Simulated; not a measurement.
**Geometry relaxation of C$_{5}$H$_{8}$**

System: C$_{5}$H$_{8}$ (Ethenylcyclopropane), SMILES C=CC1CC1.
Method: HF/6-31G*, RHF.

The geometry comes from this level: PBE0-D4/def2-TZVP. Figures and captions count atoms from 1; the log counts them from 0 in places.

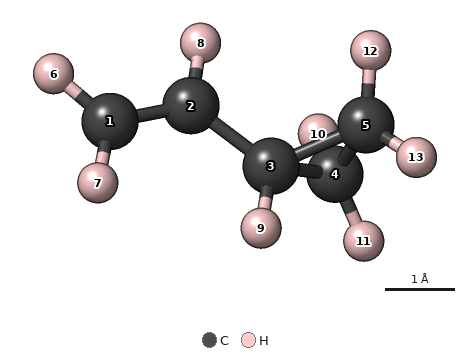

Figure 1. The input geometry (ball-and-stick view, seen at a tilt; atoms are numbered from 1 in the order of the input).

## Key numbers

```tsv
quantity	value
outcome	converged
total energy	−193.940213 hartree
basis functions	91
largest force	0.001 eV/Å
SCF solution under orbital rotations	stable
HOMO	−9.14 eV
LUMO	5.14 eV
dipole moment	0.45 D
hardware	1 thread of Arm Neoverse V1, 24 GiB of memory available, shared host
wall time	15 s
peak memory	0.17 GiB
```

## The input
```yaml
basis:
  gaussian:
    orbitals: "6-31G*"
crystal:
  periodic: [false, false, false]
  atoms:
    - symbol: C
      position_ang: [-1.966840, -1.121820, -0.028780]
    - symbol: C
      position_ang: [-1.085250, -0.129870, -0.000330]
    - symbol: C
      position_ang: [0.372200, -0.292190, -0.008270]
    - symbol: C
      position_ang: [1.225270, 0.720570, -0.727410]
    - symbol: C
      position_ang: [1.229000, 0.678920, 0.762000]
    - symbol: H
      position_ang: [-3.032950, -0.930950, -0.021000]
    - symbol: H
      position_ang: [-1.650600, -2.159610, -0.061030]
    - symbol: H
      position_ang: [-1.444310, 0.898430, 0.031580]
    - symbol: H
      position_ang: [0.720780, -1.319170, -0.037990]
    - symbol: H
      position_ang: [0.713860, 1.542080, -1.214400]
    - symbol: H
      position_ang: [2.096140, 0.356020, -1.257370]
    - symbol: H
      position_ang: [0.720140, 1.471920, 1.296600]
    - symbol: H
      position_ang: [2.102550, 0.285670, 1.266380]
hamiltonian:
  xc: hf
relax:
  f_tol: 0.002
output: {orbitals: {seedname: orbitals}}
```

Run as:
```bash
dft run input.yaml --threads 1 --pin off --max-ram 3480MiB --events-out events.jsonl --progress --plain --runs-dir runs
```

## Output
```
The last accepted step is kept in runs//last_step.txt (removed where the run ends without a failure and the disk answers)
Functional definition: HF
  name "HF"
  exchange = exact_x
  correlation = 0
1097 factors; integrals over basis functions are off by at most 4.3e-4 eV
mean field evaluation 1: about -5274.7633 eV, gradient 2.9e1 eV
mean field evaluation 2: about -5274.8487 eV, gradient 2.9e1 eV
mean field evaluation 4: about -5277.3378 eV, gradient 3.0e0 eV
mean field evaluation 8: about -5277.3639 eV, gradient 1.7e-1 eV
mean field -5277.36401588 eV, -193.9395504579 hartree, gradient 1.6e-5 eV, S^2 0.000000; 0 other end points of the search recorded, 0 dependent functions left out
the calculation of the forces begins
reference -5277.36401588 eV, -193.9395504579 hartree; 19, 19 occupied and 72, 72 virtual orbitals, 1097 factors
relax step   1: F+E_penalty+E_count = -5277.36401588 eV  Δ(F+E_penalty+E_count) = +0.000e0 eV  max|allowed force component| = 9.831e-1 eV/Å  Δτ_max = 0.0000 Å  (34 SCF iters, accepted)
these checks for a lower state are left out or cut short: starts, cluster_reference, orbital_swaps, neighbouring_geometries, increment
1097 factors; integrals over basis functions are off by at most 4.2e-4 eV
mean field evaluation 16: about -5277.3808 eV, gradient 2.2e-4 eV
mean field -5277.38076122 eV, -193.9401658377 hartree, gradient 2.4e-5 eV, S^2 0.000000; 0 other end points of the search recorded, 0 dependent functions left out
the calculation of the forces begins
reference -5277.38076122 eV, -193.9401658377 hartree; 19, 19 occupied and 72, 72 virtual orbitals, 1097 factors
relax step   2: F+E_penalty+E_count = -5277.38076122 eV  Δ(F+E_penalty+E_count) = -1.675e-2 eV  max|allowed force component| = 2.767e-1 eV/Å  Δτ_max = 0.0198 Å  (31 SCF iters, accepted)
these checks for a lower state are left out or cut short: starts, cluster_reference, orbital_swaps, neighbouring_geometries, increment
1097 factors; integrals over basis functions are off by at most 4.2e-4 eV
mean field -5277.38198827 eV, -193.9402109311 hartree, gradient 1.4e-5 eV, S^2 0.000000; 0 other end points of the search recorded, 0 dependent functions left out
the calculation of the forces begins
reference -5277.38198827 eV, -193.9402109311 hartree; 19, 19 occupied and 72, 72 virtual orbitals, 1097 factors
relax step   3: F+E_penalty+E_count = -5277.38198827 eV  Δ(F+E_penalty+E_count) = -1.227e-3 eV  max|allowed force component| = 3.214e-2 eV/Å  Δτ_max = 0.0056 Å  (25 SCF iters, accepted)
these checks for a lower state are left out or cut short: starts, cluster_reference, orbital_swaps, neighbouring_geometries, increment
1097 factors; integrals over basis functions are off by at most 4.2e-4 eV
mean field -5277.38202459 eV, -193.9402122658 hartree, gradient 1.1e-5 eV, S^2 0.000000; 0 other end points of the search recorded, 0 dependent functions left out
the calculation of the forces begins
reference -5277.38202459 eV, -193.9402122658 hartree; 19, 19 occupied and 72, 72 virtual orbitals, 1097 factors
relax step   4: F+E_penalty+E_count = -5277.38202459 eV  Δ(F+E_penalty+E_count) = -3.632e-5 eV  max|allowed force component| = 2.011e-2 eV/Å  Δτ_max = 0.0026 Å  (25 SCF iters, accepted)
these checks for a lower state are left out or cut short: starts, cluster_reference, orbital_swaps, neighbouring_geometries, increment
1097 factors; integrals over basis functions are off by at most 4.2e-4 eV
mean field evaluation 32: about -5277.2976 eV, gradient 3.4e-1 eV
mean field -5277.38205256 eV, -193.9402132937 hartree, gradient 2.1e-5 eV, S^2 0.000000; 0 other end points of the search recorded, 0 dependent functions left out
the calculation of the forces begins
reference -5277.38205256 eV, -193.9402132937 hartree; 19, 19 occupied and 72, 72 virtual orbitals, 1097 factors
relax step   5: F+E_penalty+E_count = -5277.38205256 eV  Δ(F+E_penalty+E_count) = -2.797e-5 eV  max|allowed force component| = 2.082e-3 eV/Å  Δτ_max = 0.0015 Å  (23 SCF iters, accepted)
these checks for a lower state are left out or cut short: starts, cluster_reference, orbital_swaps, neighbouring_geometries, increment
1097 factors; integrals over basis functions are off by at most 4.2e-4 eV
mean field -5277.38205280 eV, -193.9402133022 hartree, gradient 2.9e-5 eV, S^2 0.000000; 0 other end points of the search recorded, 0 dependent functions left out
the calculation of the forces begins
reference -5277.38205280 eV, -193.9402133022 hartree; 19, 19 occupied and 72, 72 virtual orbitals, 1097 factors
relax step   6: F+E_penalty+E_count = -5277.38205280 eV  Δ(F+E_penalty+E_count) = -2.317e-7 eV  max|allowed force component| = 1.140e-3 eV/Å  Δτ_max = 0.0003 Å  (19 SCF iters, accepted)
```

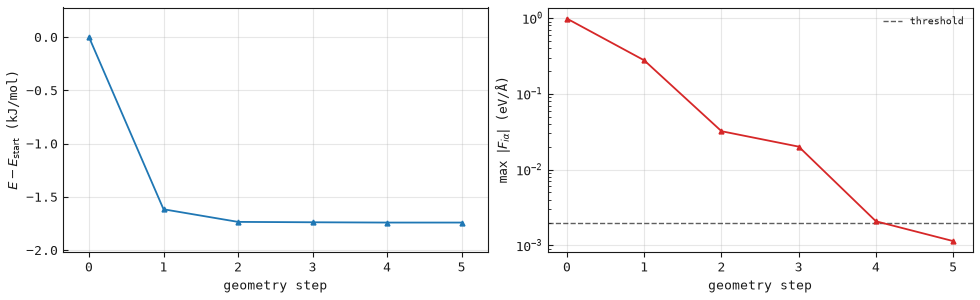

Figure 2. Progress of the relaxation, step by step (the first geometry is step 0 here and step 1 in the log).

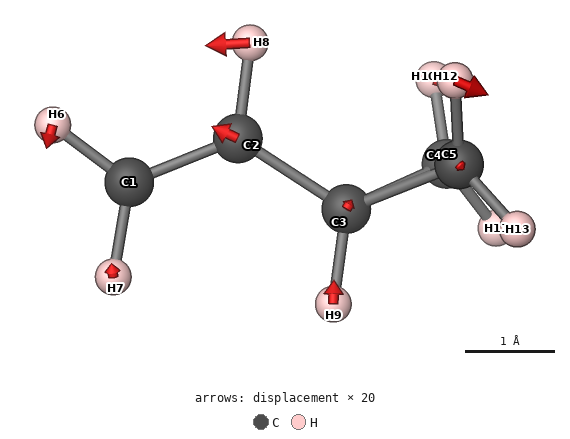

Figure 3. The starting structure with the displacements as red arrows, magnified 20 times (ball-and-stick view, seen on its broad side). The two geometries are laid on each other by the best rigid fit. H8 moves most after the best rigid fit: 0.026 Å. Largest moves by element: H 0.026 Å, C 0.017 Å. Distances before and after: C2–C3 1.466 → 1.483 Å, C1–H7 1.085 → 1.077 Å, C1–H6 1.083 → 1.075 Å, C1–C2 1.327 → 1.320 Å. The energy falls by 1.74 kJ/mol in 5 geometry steps. Largest force component: 0.98 eV/Å at the start, 0.0011 eV/Å at the end. (Atoms are counted from 1 in the order of the input.)

```
1097 factors; integrals over basis functions are off by at most 4.2e-4 eV
mean field -5277.38205280 eV, -193.9402133022 hartree, gradient 2.9e-5 eV, S^2 0.000000; 1 other end points of the search recorded, 0 dependent functions left out
the calculation of the forces begins
reference -5277.38205280 eV, -193.9402133022 hartree; 19, 19 occupied and 72, 72 virtual orbitals, 1097 factors
Total energy: -5277.38205280 eV, -193.9402133022 hartree
Atom 0 at    -1.969959    -1.123846    -0.028103 Å, force     0.000326     0.000416     0.000013 eV/Å
Atom 1 at    -1.101934    -0.130326    -0.001214 Å, force     0.000512    -0.000051    -0.000151 eV/Å
Atom 2 at     0.372843    -0.285758    -0.008901 Å, force    -0.001140     0.000142     0.000645 eV/Å
Atom 3 at     1.229720     0.719977    -0.728731 Å, force     0.000315    -0.000144     0.000005 eV/Å
Atom 4 at     1.232991     0.677323     0.763442 Å, force     0.000469    -0.000087     0.000013 eV/Å
Atom 5 at    -3.030107    -0.944957    -0.020795 Å, force    -0.000101    -0.000193     0.000366 eV/Å
Atom 6 at    -1.655260    -2.153130    -0.058445 Å, force    -0.000061     0.000116    -0.000264 eV/Å
Atom 7 at    -1.466556     0.885524     0.028963 Å, force    -0.000246    -0.000242    -0.000370 eV/Å
Atom 8 at     0.714978    -1.306433    -0.038794 Å, force     0.000056     0.000039    -0.000234 eV/Å
Atom 9 at     0.735813     1.544845    -1.212405 Å, force    -0.000141    -0.000111    -0.000122 eV/Å
Atom 10 at     2.095310     0.357806    -1.254770 Å, force     0.000063     0.000140     0.000144 eV/Å
Atom 11 at     0.741302     1.473149     1.295606 Å, force    -0.000050    -0.000120     0.000049 eV/Å
Atom 12 at     2.100848     0.285826     1.264128 Å, force    -0.000001     0.000095    -0.000097 eV/Å
Dipole moment:     0.083192     0.041644     0.001012 e Å
```

## Trajectory as extended XYZ (Å, eV, eV/Å), 6 frames, from step=1 to step=6
```
13
Properties=species:S:1:pos:R:3:forces:R:3 step=1 energy=-5277.36402
C    -1.9668   -1.1218   -0.0288    0.1572   0.1797   0.0050
C    -1.0853   -0.1299   -0.0003   -0.9831  -0.0510   0.0005
C     0.3722   -0.2922   -0.0083    0.6477  -0.2222  -0.0083
C     1.2253    0.7206   -0.7274    0.0420   0.0293  -0.2616
C     1.2290    0.6789    0.7620    0.0429   0.0150   0.2624
H    -3.0330   -0.9310   -0.0210    0.3088  -0.0876  -0.0030
H    -1.6506   -2.1596   -0.0610   -0.1393   0.3095   0.0102
H    -1.4443    0.8984    0.0316    0.0815  -0.3552  -0.0113
H     0.7208   -1.3192   -0.0380   -0.1008   0.2847   0.0083
H     0.7139    1.5421   -1.2144    0.1832  -0.1927   0.0940
H     2.0961    0.3560   -1.2574   -0.2112   0.1361   0.1147
H     0.7201    1.4719    1.2966    0.1826  -0.1872  -0.1053
H     2.1025    0.2857    1.2664   -0.2117   0.1414  -0.1055
13
Properties=species:S:1:pos:R:3:forces:R:3 step=2 energy=-5277.38076
C    -1.9707   -1.1226   -0.0287    0.0514  -0.0003   0.0025
C    -1.0966   -0.1330   -0.0007   -0.2767   0.0576   0.0016
C     0.3722   -0.2899   -0.0085    0.2619  -0.0179  -0.0014
C     1.2282    0.7197   -0.7279   -0.0129  -0.0024  -0.0632
C     1.2318    0.6778    0.7625   -0.0132  -0.0054   0.0635
H    -3.0312   -0.9379   -0.0209    0.0567  -0.0212  -0.0013
H    -1.6567   -2.1538   -0.0600   -0.0443   0.0519   0.0007
H    -1.4596    0.8859    0.0306    0.0294  -0.0769  -0.0030
H     0.7183   -1.3111   -0.0381   -0.0287   0.0611   0.0015
H     0.7292    1.5429   -1.2124    0.0365  -0.0412   0.0153
H     2.0969    0.3603   -1.2534   -0.0484   0.0172   0.0154
H     0.7352    1.4723    1.2948    0.0365  -0.0402  -0.0176
H     2.1029    0.2895    1.2627   -0.0483   0.0178  -0.0143
13
Properties=species:S:1:pos:R:3:forces:R:3 step=3 energy=-5277.38199
C    -1.9707   -1.1233   -0.0280    0.0321  -0.0020  -0.0075
C    -1.1005   -0.1316   -0.0006   -0.0319   0.0029   0.0008
C     0.3738   -0.2869   -0.0084    0.0235   0.0222   0.0003
C     1.2296    0.7202   -0.7286   -0.0121  -0.0153  -0.0003
C     1.2331    0.6781    0.7632   -0.0120  -0.0152  -0.0001
H    -3.0302   -0.9423   -0.0211   -0.0097   0.0002   0.0022
H    -1.6571   -2.1527   -0.0602   -0.0057  -0.0084   0.0033
H    -1.4649    0.8842    0.0301    0.0051   0.0075   0.0012
H     0.7180   -1.3067   -0.0380   -0.0054  -0.0083  -0.0003
H     0.7338    1.5432   -1.2133    0.0002   0.0071   0.0010
H     2.0947    0.3582   -1.2552    0.0078   0.0012   0.0003
H     0.7398    1.4724    1.2959    0.0002   0.0070  -0.0006
H     2.1008    0.2872    1.2645    0.0078   0.0011  -0.0004
13
Properties=species:S:1:pos:R:3:forces:R:3 step=4 energy=-5277.38202
C    -1.9705   -1.1237   -0.0295    0.0096  -0.0045   0.0201
C    -1.1016   -0.1310   -0.0016   -0.0016   0.0028  -0.0010
C     0.3732   -0.2863   -0.0090    0.0014   0.0104  -0.0005
C     1.2297    0.7201   -0.7286   -0.0010  -0.0033  -0.0009
C     1.2329    0.6774    0.7633   -0.0019  -0.0028   0.0007
H    -3.0303   -0.9439   -0.0202   -0.0042   0.0002  -0.0061
H    -1.6564   -2.1532   -0.0578   -0.0013  -0.0028  -0.0090
H    -1.4662    0.8848    0.0296    0.0018   0.0045  -0.0032
H     0.7162   -1.3066   -0.0389   -0.0020  -0.0047  -0.0003
H     0.7355    1.5446   -1.2125   -0.0023   0.0018  -0.0012
H     2.0956    0.3584   -1.2545    0.0021  -0.0014  -0.0015
H     0.7409    1.4729    1.2955   -0.0023   0.0018   0.0014
H     2.1010    0.2866    1.2640    0.0018  -0.0018   0.0015
13
Properties=species:S:1:pos:R:3:forces:R:3 step=5 energy=-5277.38205
C    -1.9699   -1.1239   -0.0281   -0.0006   0.0015   0.0004
C    -1.1019   -0.1304   -0.0012   -0.0012  -0.0003   0.0001
C     0.3729   -0.2857   -0.0089    0.0003  -0.0021  -0.0004
C     1.2298    0.7200   -0.7287    0.0001   0.0005  -0.0004
C     1.2330    0.6774    0.7634    0.0003   0.0002   0.0007
H    -3.0301   -0.9449   -0.0205   -0.0002  -0.0002  -0.0004
H    -1.6555   -2.1532   -0.0587    0.0011   0.0000   0.0001
H    -1.4666    0.8855    0.0290    0.0004  -0.0006  -0.0001
H     0.7150   -1.3064   -0.0388   -0.0001   0.0011   0.0002
H     0.7358    1.5447   -1.2126   -0.0001   0.0003   0.0002
H     2.0954    0.3579   -1.2547    0.0000  -0.0003   0.0000
H     0.7412    1.4731    1.2956   -0.0002   0.0002  -0.0003
H     2.1008    0.2859    1.2641    0.0001  -0.0002  -0.0001
13
Properties=species:S:1:pos:R:3:forces:R:3 step=6 energy=-5277.38205
C    -1.9700   -1.1238   -0.0281    0.0003   0.0004   0.0000
C    -1.1019   -0.1303   -0.0012    0.0005  -0.0001  -0.0002
C     0.3728   -0.2858   -0.0089   -0.0011   0.0001   0.0006
C     1.2297    0.7200   -0.7287    0.0003  -0.0001   0.0000
C     1.2330    0.6773    0.7634    0.0005  -0.0001   0.0000
H    -3.0301   -0.9450   -0.0208   -0.0001  -0.0002   0.0004
H    -1.6553   -2.1531   -0.0584   -0.0001   0.0001  -0.0003
H    -1.4666    0.8855    0.0290   -0.0002  -0.0002  -0.0004
H     0.7150   -1.3064   -0.0388    0.0001   0.0000  -0.0002
H     0.7358    1.5448   -1.2124   -0.0001  -0.0001  -0.0001
H     2.0953    0.3578   -1.2548    0.0001   0.0001   0.0001
H     0.7413    1.4731    1.2956   -0.0001  -0.0001   0.0000
H     2.1008    0.2858    1.2641    0.0000   0.0001  -0.0001
```

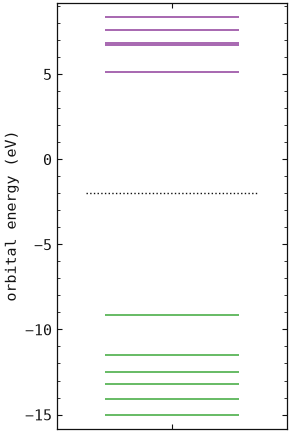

Figure 4. Orbital energies near the frontier; the dotted line parts filled from empty levels, and levels within 0.02 eV of each other stand side by side. Highest filled −9.14 eV, lowest empty 5.14 eV, 14.28 eV apart.
